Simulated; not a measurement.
# NaLiC2 (built on the sites of a database entry of NaC): from the cell to its phonons

Aim: the vibrations of NaLiC2 (built on the sites of a database entry of NaC), their spectra, and whether the structure is stable.

Main program and level: unnamed code; DFT PBEsol, scalar-relativistic, plane waves, norm-conserving pseudopotentials.

The structure was built from a prototype and need not be the compound's stable phase.

**1. The structure**

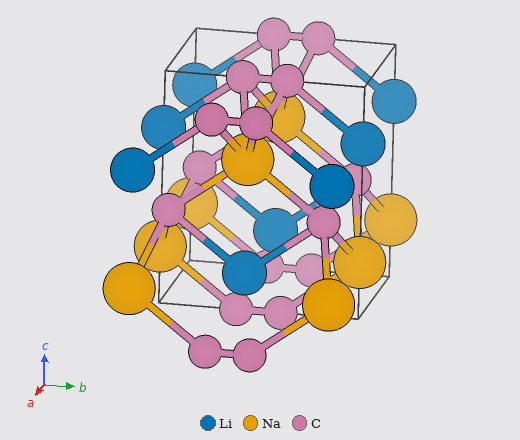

The starting structure, seen slightly off an axis (lithium blue, sodium orange, carbon pink). 2×1×1 cells are drawn. This picture shows the conventional cell, with its axes. Some periodic images of atoms are drawn too.

**2. Coarse relaxation**

The start is far from rest, so a relaxation with loose tolerances brings it close first.

input.yaml

```yaml
crystal:
  lattice:
    - [-1.94199, 2.49683, 2.96711]
    - [1.94199, -2.49683, 2.96711]
    - [1.94199, 2.49683, -2.96711]
  atoms:
    - { symbol: Li, position: [0.7554, 0.7554, 0.0] }
    - { symbol: Na, position: [0.2446, 0.2446, 0.0] }
    - { symbol: C, position: [0.6114, 0.0, 0.6114] }
    - { symbol: C, position: [0.3886, 0.0, 0.3886] }
kpoints:
  mp_grid: { grid: [6, 6, 6] }
hamiltonian:
  xc: pbesol
  pseudopotentials: { kind: nc }
scf:
  occupations: { method: gaussian, width: 0.1 }
output:
  forces: true
  stress: true
  eigenvalues: true
relax:
  adjacent_minimum: "off"
  f_tol: 0.05
  max_steps: 80
  cell: { stress_tol: 0.5 }
```

Started as:

```bash
$ dft run input.yaml --threads 4 --pin off --max-ram 7168MiB --backend cpu --events-out ev --progress --plain --runs-dir out
```

Numbers of over 12 decimals in the logs are rounded to 6 here.

The program printed:

```text
The last accepted step is kept in <dir> (removed where the run ends without a failure and the disk answers)
Engine: dft, x86_64-unknown-linux-gnu
Pseudopotentials: kind: nc
Pseudopotential: Li, nc, valence charge 3, recommended cutoff 1006.821291 eV (normal), Li.nc.paw (PseudoDojo's, or run here from an input of PseudoDojo's: the run reads no file of this project's for it)
[...]
cell:  # Å, volume = 59.8505 Å³
    - [-1.988976, 2.541626, 2.959829]
    - [1.988976, -2.541626, 2.959829]
    - [1.988976, 2.541626, -2.959829]
  atoms:
    - { symbol: Li, position: [0.769722, 0.769722, 7.823264307498132e-18] }
    - { symbol: Na, position: [0.247782, 0.247782, 2.169662496477408e-18] }
    - { symbol: C, position: [0.615317, -0.00875213, 0.624070] }
    - { symbol: C, position: [0.367178, -0.00875213, 0.375930] }
[key lines of the parts left out:]
SCF converged after 4 iterations
Free energy (F): -1762.220685 eV
Fermi energy:    2.713908 eV
P = ⅓ Tr σ = -0.0097 GPa (-0.097 kbar)
```

Wall time 16 s (4 threads of Intel Xeon 6975P-C (Granite Rapids), shared host); peak memory 0.59 GiB; 55 s of CPU time.

Relaxation path:

```csv
step,energy less that of the first step (eV),largest force component (eV/Å),pressure (GPa),volume (Å³)
1,0.0000,17.8038,18.30,57.55
2,-1.1452,0.4610,1.10,58.28
3,-1.1500,0.1664,0.39,59.03
4,-1.1532,0.0841,-0.21,59.85
5,-1.1540,0.0762,-0.05,59.81
6,-1.1541,0.0233,-0.02,59.85
7*,-1.1544,0.0224,-0.01,59.85
```

Relaxation steps marked * repeat the geometry before them on a plane-wave basis chosen anew for their cell, so energy and pressure can jump there.

Forces are held to the 4 operations that the run works with; a distortion that breaks them can't arise in this run.

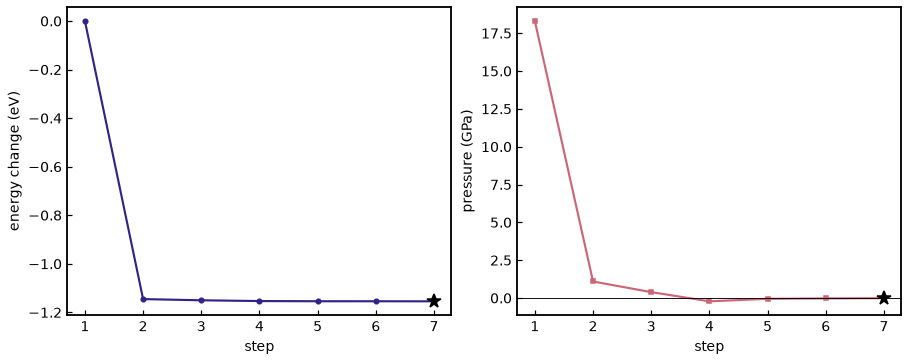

Energy and pressure along the relaxation. Stars mark steps on a basis chosen anew.

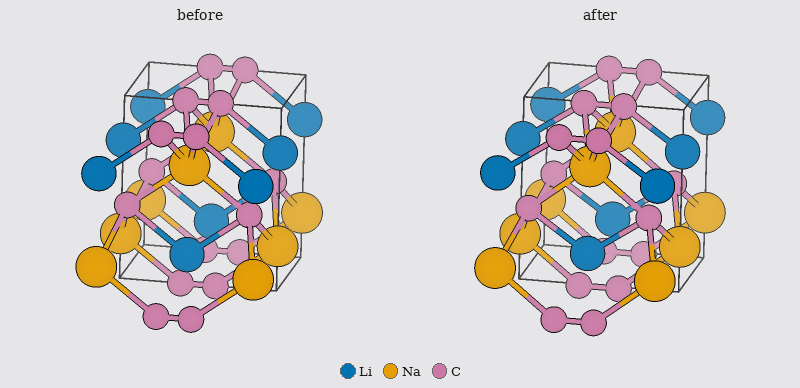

Before and after, at one scale.

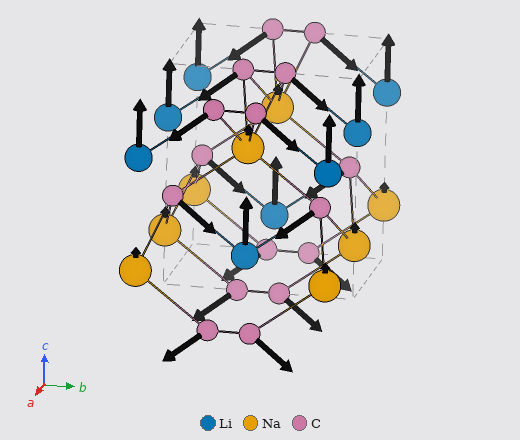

Displacements in the relaxation, exaggerated, measured against the changing cell; the longest in the cell stands for 0.08 Å. 2×1×1 conventional cells are drawn. Some periodic images of atoms are drawn too.

```csv
"conventional cell, symmetrised",before,after,change
a (Å),3.884,3.978,+2.4 %
b (Å),4.994,5.083,+1.8 %
c (Å),5.934,5.920,-0.2 %
volume (Å³/atom),14.39,14.96,+4.0 %
```

The atoms that moved most (Å, as changes of fractional coordinates times the final cell):

```csv
atom,dx,dy,dz,length
Li1,0.000,0.000,0.085,0.085
C4,0.000,-0.064,-0.052,0.083
C3,0.000,0.064,-0.052,0.083
Na2,0.000,0.000,0.019,0.019
```

This step gave:

| Property | Result |
| --- | --- |
| pressure | -0.009695 GPa |
| gap on the k-mesh | 3.338 eV |
| volume per atom | 14.96 Å³ |
| direct gap on mesh | 3.401 eV |

In this step the volume went from 14.39 to 14.96 Å³/atom.

**3. Bringing the structure to rest**

Harmonic phonons are second derivatives at a point where the forces vanish, and they are wanted at zero stress, so atoms and cell are relaxed first.

input.yaml

```yaml
crystal:
  lattice:
    - [-1.9889761314, 2.5416256348, 2.9598293581]
    - [1.9889761314, -2.5416256348, 2.9598293581]
    - [1.9889761314, 2.5416256348, -2.9598293581]
  atoms:
    - { symbol: Li, position: [0.7697222176, 0.7697222176, 0.0] }
    - { symbol: Na, position: [0.2477820391, 0.2477820391, 0.0] }
    - { symbol: C, position: [0.6153174393, -0.0087521283, 0.6240695677] }
    - { symbol: C, position: [0.367178304, -0.0087521283, 0.3759304323] }
kpoints:
  mp_grid: { grid: [6, 6, 6] }
hamiltonian:
  xc: pbesol
  pseudopotentials: { kind: nc }
scf:
  occupations: { method: gaussian, width: 0.02 }
output:
  forces: true
  stress: true
  eigenvalues: true
  write_density: true
  write_potential: true
  elf: true
  volumetric_format: npy
relax:
  adjacent_minimum: "off"
  f_tol: 0.005
  max_steps: 80
  cell: { stress_tol: 0.05 }
```

The program printed:

```text
[...]
Crystal: 4 atoms, lattice volume = 59.851 Å³
Basis set: ecut = 1197.300995 eV, 5645 PW (Γ), exchange–correlation on 100×100×100 points (8 copies of the dense FFT grid, shifted against one another)
Bands: 14, of which v1, the nominal top of the filled ones, is band 10 counted from 1 (9 counted from 0)
Symmetry: 4 space group operations
[...]
k-points: 46 of 216 (time reversal used)
[...]
SCF iter   1: F=—  HF=-1763.672216 eV  |F-HF|=—  |Δ(HF+E_count)|=         —  Δρ=8.63e-2  dr2=3.80e0  ethr=3.10e-3  ⟨swp⟩=6.2  Hψ=4113  notcnv=0
[...]
SCF iter   7: F=-1762.220685 eV  HF=-1762.220685 eV  |F-HF|=6.62e-9  |Δ(HF+E_count)|=   7.89e-8  Δρ=9.34e-6  dr2=3.63e-8  ethr=5.00e-10  ⟨swp⟩=12.9  Hψ=5296  notcnv=0
SCF 1 converged in 7 iterations: F = -1762.220685 eV  dr2 = 3.63e-8
relax step   1: F+E_penalty+E_count = -1762.22068527 eV  Δ(F+E_penalty+E_count) = +0.000e0 eV  max|allowed force component| = 2.232e-2 eV/Å  Δτ_max = 0.0000 Å  P = -0.010 GPa  Ω = 59.851 Å³  (7 SCF iters, dr2 threshold 1.00e-7 eV, accepted)
Crystal: 4 atoms, lattice volume = 59.868 Å³
Basis set: ecut = 1197.300995 eV, 5653 PW (Γ), exchange–correlation on 100×100×100 points (8 copies of the dense FFT grid, shifted against one another)
[...]
SCF iter   3: F=-1762.220689 eV  HF=-1762.220689 eV  |F-HF|=7.68e-10  |Δ(HF+E_count)|=   9.25e-9  Δρ=9.27e-6  dr2=1.11e-8  ethr=1.56e-10  ⟨swp⟩=9.8  Hψ=4135  notcnv=0
SCF 2 converged in 3 iterations: F = -1762.220689 eV  dr2 = 1.11e-8
relax step   2: F+E_penalty+E_count = -1762.22068930 eV  Δ(F+E_penalty+E_count) = -4.028e-6 eV  max|allowed force component| = 2.916e-3 eV/Å  Δτ_max = 0.0002 Å  P = +0.000 GPa  Ω = 59.868 Å³  energy of the carried Pulay correction = -1.343e-6 eV  (3 SCF iters, dr2 threshold 3.11e-8 eV, accepted)
[...]
SCF iter   1: F=—  HF=-1762.220618 eV  |F-HF|=—  |Δ(HF+E_count)|=         —  Δρ=9.73e-6  dr2=1.11e-8  ethr=2.62e-7  ⟨swp⟩=4.7  Hψ=6236  notcnv=0
eigensolver tolerance schedule: the retry pair's looser diagonalisation over-reported the residual by 4700.12 of it (diagonalisation noise at 0.66 of the residual, at the tolerance the schedule requests for it); recorded, not acted on — ethr = c·dr2/N_el stays at c = 1.0e-1
SCF iter   2: F=—  HF=-1762.220691 eV  |F-HF|=—  |Δ(HF+E_count)|=   7.25e-5  Δρ=4.56e-6  dr2=2.38e-9  ethr=5.56e-11  ⟨swp⟩=2.3  Hψ=1184  notcnv=0
[...]
SCF iter   4: F=-1762.220691 eV  HF=-1762.220691 eV  |F-HF|=1.36e-12  |Δ(HF+E_count)|=  1.50e-11  Δρ=3.35e-7  dr2=7.03e-12  ethr=1.00e-12  ⟨swp⟩=7.7  Hψ=3318  notcnv=0
SCF 3 converged in 4 iterations: F = -1762.220691 eV  dr2 = 7.03e-12
relax step   3: F+E_penalty+E_count = -1762.22069091 eV  Δ(F+E_penalty+E_count) = -1.616e-6 eV  max|allowed force component| = 2.759e-3 eV/Å  Δτ_max = 0.0000 Å  P = +0.001 GPa  Ω = 59.868 Å³  stress off target by 8.62e-3 GPa  SCF on the basis re-selected at this cell (its energy is not comparable with the rows above)  (4 SCF iters)
[...]
SCF converged after 4 iterations
Free energy (F): -1762.220691 eV
[...]
Internal energy: -1762.220691 eV  (E = F + TS)
E sigma→0 (E₀):  -1762.220691 eV
Fermi energy:    2.711655 eV
[...]
--- Forces (eV/Å), atoms counted from 1 ---
  atom   1  Li     0.00000000     0.00000000     0.00012433
  atom   2  Na     0.00000000     0.00000000    -0.00034701
  atom   3  C      0.00000000    -0.00275939     0.00016220
  atom   4  C      0.00000000     0.00275939     0.00016220
  max |Σ_I F_I| component: 1.02e-4 eV/Å
--- Stress (GPa, compression-positive) ---
        0.008243       0.000000       0.000000
        0.000000      -0.008622       0.000000
        0.000000       0.000000       0.001912
  P = ⅓ Tr σ = 0.0005 GPa (0.005 kbar)
--- Band table (eV; the first three rows and the last of 46) ---
  k-point 0: bands = [... 6 lower, -1.4404, -0.6495, 0.3943, 0.4898, 4.9801, 7.0552, 7.4400, 10.1195]
  k-point 1: bands = [... 6 lower, -1.8025, -0.3483, 0.2279, 0.4681, 5.2658, 6.3323, 7.7903, 9.8732]
  k-point 2: bands = [... 6 lower, -2.1457, -0.4613, -0.0473, 0.7898, 4.9278, 5.8733, 8.8905, 10.1564]
  k-point 45: bands = [... 6 lower, -2.3239, -0.9499, 0.0316, 0.4160, 7.2698, 8.0359, 8.0980, 8.8929]
--- Relaxed structure (2 steps of the walk, 2 accepted, 1 SCFs on fresh bases) ---
[...]
cell:  # Å, volume = 59.8683 Å³
    - [-1.989540, 2.541828, 2.959632]
    - [1.989540, -2.541828, 2.959632]
    - [1.989540, 2.541828, -2.959632]
  atoms:
    - { symbol: Li, position: [0.769732, 0.769732, 0.0] }
    - { symbol: Na, position: [0.247757, 0.247757, 1.817495390480169e-18] }
    - { symbol: C, position: [0.615291, -0.00874451, 0.624035] }
    - { symbol: C, position: [0.367220, -0.00874451, 0.375965] }
```

Run time: 8 s. Hardware: 4 threads; peak memory 0.6 GiB.

Little changed from the start: no atom moved by 0.005 Å and no cell edge by 0.1 %.

This step gave:

```
pressure           : 5.11e-4 GPa
gap on the k-mesh  : 3.340 eV
volume per atom    : 14.97 Å³
direct gap on mesh : 3.403 eV
```

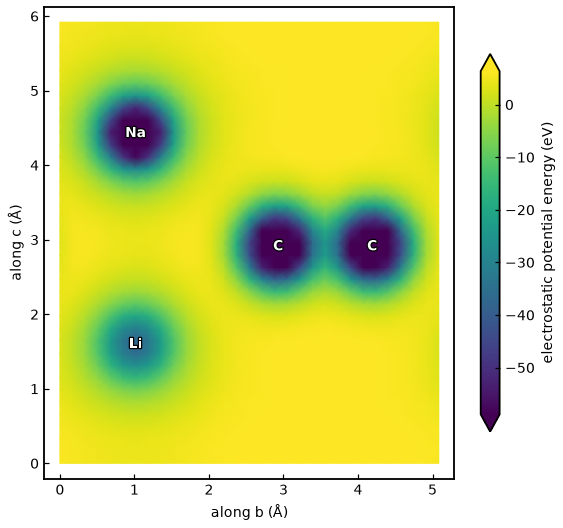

Electrostatic potential energy in the bc plane of the conventional cell at fractional x = 0.000, with atoms of Li and Na and C within 0.2 Å of it. With pseudopotentials it is smooth inside the atoms' cores, unlike the true potential. The map starts off the cell's origin, so that atoms lie inside it.

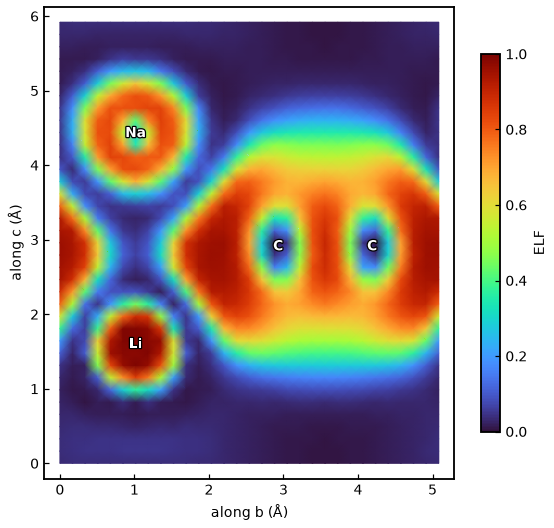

ELF in the bc plane of the conventional cell at fractional x = 0.000, with atoms of Li and Na and C within 0.2 Å of it. It is the smooth field of the valence electrons, not physical close to the nuclei. The map starts off the cell's origin, so that atoms lie inside it.

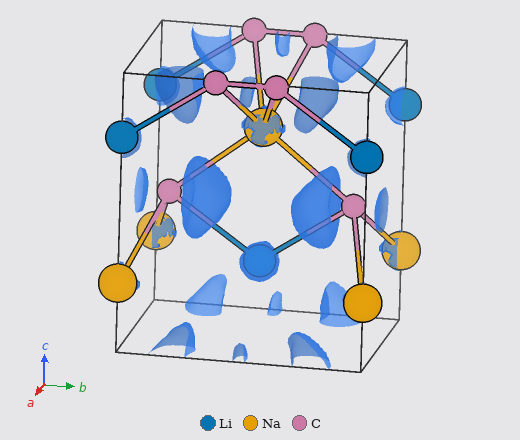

Surface of ELF = 0.85.

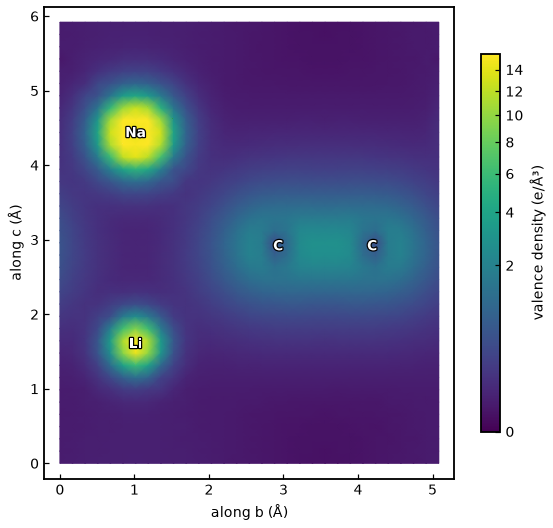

Valence density in the bc plane of the conventional cell at fractional x = 0.000, with atoms of Li and Na and C within 0.2 Å of it. It is the smooth field of the valence electrons, not physical close to the nuclei. The map starts off the cell's origin, so that atoms lie inside it. The colour scale is stretched toward low values.

In this step the volume went from 14.96 to 14.97 Å³/atom.

**4. Tight relaxation**

Phonons need a cell at rest on their own settings, so the relaxation is repeated with tight tolerances on forces and stress, using the mesh and the filling of the phonon run that follows.

input.yaml

```yaml
crystal:
  lattice:
    - [-1.98953997, 2.5418280793, 2.9596322977]
    - [1.98953997, -2.5418280793, 2.9596322977]
    - [1.98953997, 2.5418280793, -2.9596322977]
  atoms:
    - { symbol: Li, position: [0.7697323342, 0.7697323342, 0.0] }
    - { symbol: Na, position: [0.2477566937, 0.2477566937, 0.0] }
    - { symbol: C, position: [0.6152909815, -0.0087445139, 0.6240354954] }
    - { symbol: C, position: [0.3672199907, -0.0087445139, 0.3759645046] }
kpoints:
  mp_grid: { grid: [8, 8, 8] }
hamiltonian:
  xc: pbesol
  pseudopotentials: { kind: nc }
scf:
  occupations: { method: fixed }
output:
  forces: true
  stress: true
  eigenvalues: true
relax:
  adjacent_minimum: "off"
  f_tol: 0.001
  max_steps: 60
  cell: { stress_tol: 0.01 }
```

The program printed:

```text
[...]
Crystal: 4 atoms, lattice volume = 59.868 Å³
Basis set: ecut = 1197.300995 eV, 5653 PW (Γ), exchange–correlation on 100×100×100 points (8 copies of the dense FFT grid, shifted against one another)
Bands: 14, of which v1, the nominal top of the filled ones, is band 10 counted from 1 (9 counted from 0)
Symmetry: 4 space group operations
[...]
--- Relaxed structure (2 steps of the walk, 2 accepted, 1 SCFs on fresh bases) ---
[...]
cell:  # Å, volume = 59.8733 Å³
    - [-1.989732, 2.541780, 2.959654]
    - [1.989732, -2.541780, 2.959654]
    - [1.989732, 2.541780, -2.959654]
  atoms:
    - { symbol: Li, position: [0.769727, 0.769727, 0.0] }
    - { symbol: Na, position: [0.247760, 0.247760, 0.0] }
    - { symbol: C, position: [0.615291, -0.00874338, 0.624035] }
    - { symbol: C, position: [0.367222, -0.00874338, 0.375965] }
[key lines of the parts left out:]
SCF converged after 5 iterations
Free energy (F): -1762.220692 eV
Fermi energy:    1.058425 eV
P = ⅓ Tr σ = 0.0009 GPa (0.009 kbar)
```

Run time: 13 s. Hardware: 4 threads; peak memory 0.72 GiB.

Little changed from the start: no atom moved by 0.005 Å and no cell edge by 0.1 %.

This step gave:

* pressure: 8.75e-4 GPa
* gap on the k-mesh: 3.323 eV

The largest force component left is 0.36 meV/Å and the pressure is 0.001 GPa, within the tolerances set. The cell now holds 14.97 Å³/atom.

(Continued in part 2 of 2.)

[Logs are printed without paths, hosts, clocks, repeated set-up lines and the standing remarks that a program may print on its own settings, such as how far it seeks lower states.]

[Hosts, paths, dates, database ids (printed as entryN), source tags and the programs' standing remarks are cut or masked in the printed files.]
